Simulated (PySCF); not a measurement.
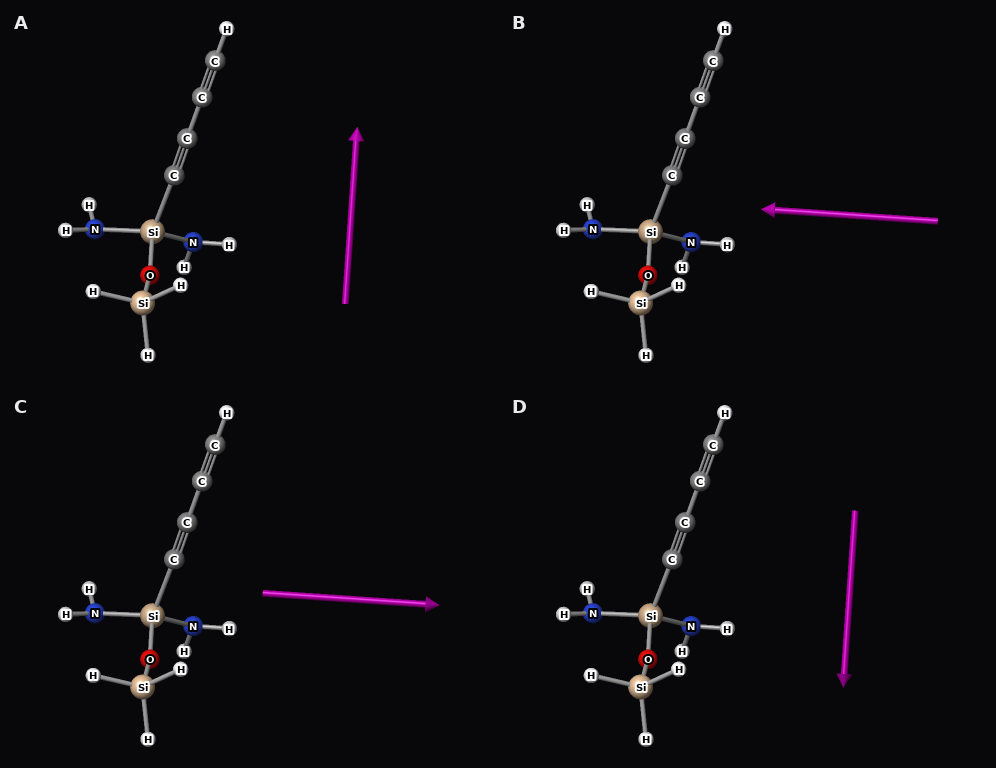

The same molecule four times, each with an arrow. The computed structure is the end point of a GFN2-xTB optimisation. No frequency run is at hand to confirm it as a minimum. Level of theory: PBE0/pcSseg-1, gas phase (PySCF 2.14.0).

### Which arrow points along the dipole moment, from the negative to the positive end?

B. The dipole moment is 0.32 D.

The geometry is semi-empirical. Around Si such bond lengths and angles can be off by a tenth of an ångström or more and by several degrees, and values that hang on the shape move with them.

Run time: the PBE0/pcSseg-1 NMR shielding run behind this (17 atoms in its input) took 36 s on one thread (processor not recorded).
